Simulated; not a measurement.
# A vibronic line shape

A model of a colour centre with displaced harmonic modes; the modes are chosen for illustration and stand for no material. The left panel shows six vibrations and how strongly an electronic transition excites each, the right one the spectrum that follows at 400 K. The transition without any vibration lies at 5.439 eV (dashed).

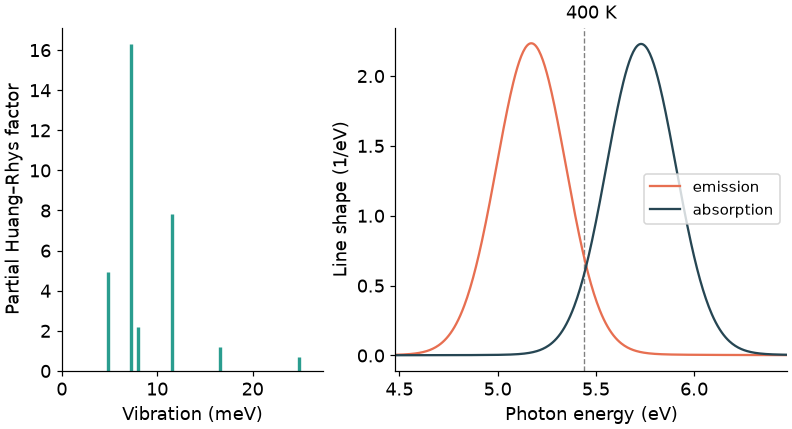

The Huang–Rhys factors add up to 33.10, the mean number of quanta that the transition leaves behind at low temperature. The mode at 7.3 meV carries the largest part of the relaxation energy, which is 0.29 eV in all. At absolute zero the zero-phonon line has a share exp(−33.10) = 4.2 × 10⁻¹⁵ of the line shape, before the factor of the photon energy that emission and absorption add, so the spectrum is all sideband. Emission peaks at 5.170 eV and absorption at 5.730 eV, on either side of the zero-phonon line.

Unless a measurement is named, the values are calculated.

Run time: 0.38 s on 1 thread of Arm Neoverse N1, shared host (sum-sidebands (post-processing)).
